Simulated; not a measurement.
# CH₄O₂Si (SMILES O[SiH]1CO1): what the fields show

Input

```
crystal:
  periodic: [false, false, false]
  atoms:
    - { symbol: O, position_ang: [-1.45003, 1.16188, -0.46143] }
    - { symbol: Si, position_ang: [-0.01128, 0.71587, 0.12334] }
    - { symbol: C, position_ang: [0.51222, -1.0285, 0.40032] }
    - { symbol: O, position_ang: [0.95057, -0.25409, -0.78735] }
    - { symbol: H, position_ang: [-1.82293, 0.74937, -1.23883] }
    - { symbol: H, position_ang: [0.55516, 1.82686, 0.83157] }
    - { symbol: H, position_ang: [-0.08902, -1.87985, 0.10992] }
    - { symbol: H, position_ang: [1.35531, -1.29154, 1.02247] }
basis:
  gaussian: { orbitals: "6-31G*" }
hamiltonian:
  xc: r2scan
relax:
  f_tol: 0.02
  max_steps: 40
scf:
  lower_state_search: "off"
output:
  orbitals: {}
```

Command:

```sh
dft run input.yaml --threads 1 --pin off --max-ram 2048MiB --backend cpu --events-out ev --progress --plain --runs-dir out
```

The fields are those of the relaxed geometry.

Method: RKS r2SCAN/6-31G*.

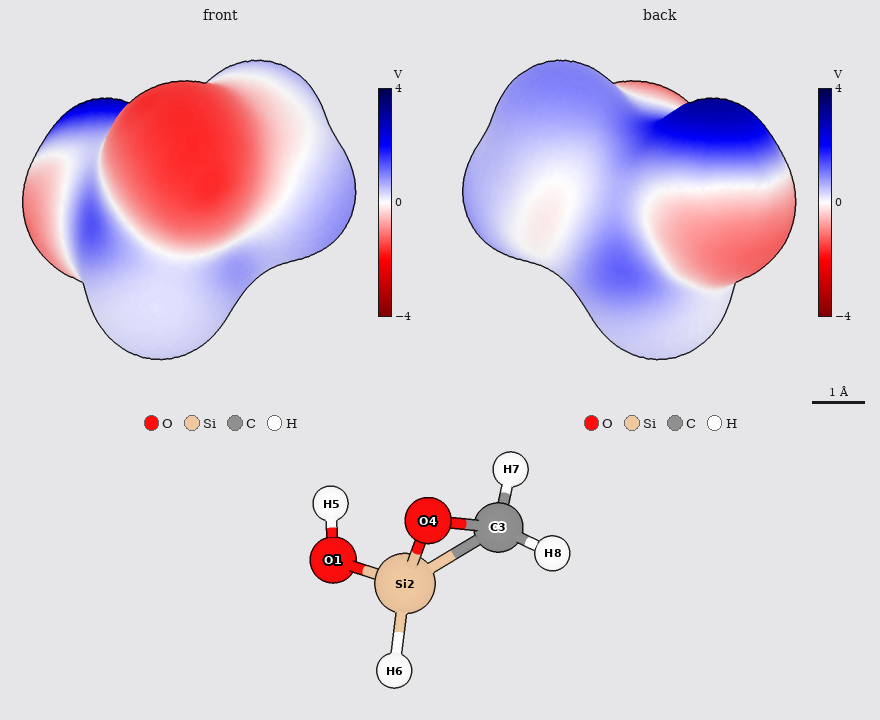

Figure 1. The electrostatic potential painted on the density surface at 0.002 e/bohr³, seen from the front and from behind; red is negative and blue positive. The bare structure is drawn below in the same view.

**Which sites attract a positive test charge, and which a negative one?**

A positive charge is drawn to the negative regions and a negative charge to the positive ones. The most negative region (about −1.7 V) lies over O4, the most positive (about +3.0 V) over H5. O4 is a likely acceptor of a hydrogen bond.

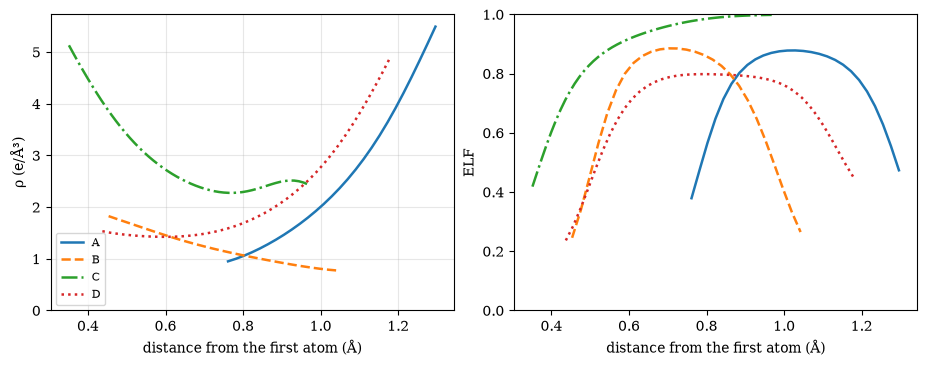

Figure 2. Electron density and ELF along straight lines between neighbouring atoms. The curves leave out the atomic cores.

**Which curve belongs to which contact (C–O, C–Si, O–H and Si–O)? The first atom named is at distance zero.**

Curve A: Si–O (1.65 Å): the density is about 1.1 e/Å³ at the midpoint; the ELF peaks at about 0.90 between the atoms (a shared but strongly polarised pair). Curve B: C–Si (1.81 Å): ρ at the midpoint is about 0.91 e/Å³; the ELF peaks at about 0.90 between the atoms; localised, covalent bonding. Curve C: O–H (0.97 Å): the density is about 3.6 e/Å³ at the midpoint; the ELF climbs to about 1 towards the hydrogen, as it does in any bond to H: an ordinary covalent bond to hydrogen. Curve D: C–O (1.52 Å): ρ is about 1.6 e/Å³ halfway, with its minimum of 1.4 e/Å³ about 0.6 Å from C; the ELF peaks at about 0.80 between the atoms; a shared but strongly polarised pair.

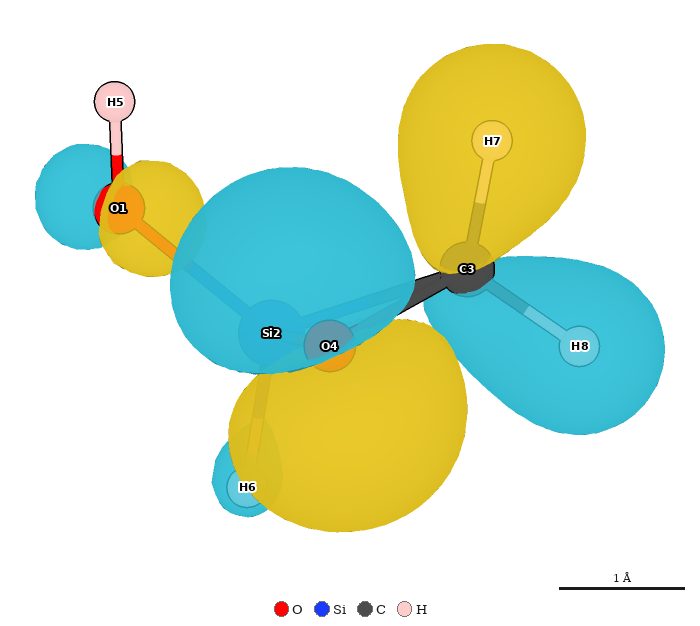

Figure 3. The HOMO−1 at ±0.1 Å⁻³ᐟ² (yellow and cyan are the two phases), seen at a tilt.

**Describe this orbital and give its energy.**

It lies mainly on O4 (about 65 %) and C3 (about 10 %); largely a lone pair of O4. Its energy is −6.78 eV.

The r2SCAN/6-31G* relaxation behind this (8 atoms in its input) took 24 s (wall time) on one thread of Arm Neoverse V1. The host was shared with other jobs. The program was a development build.
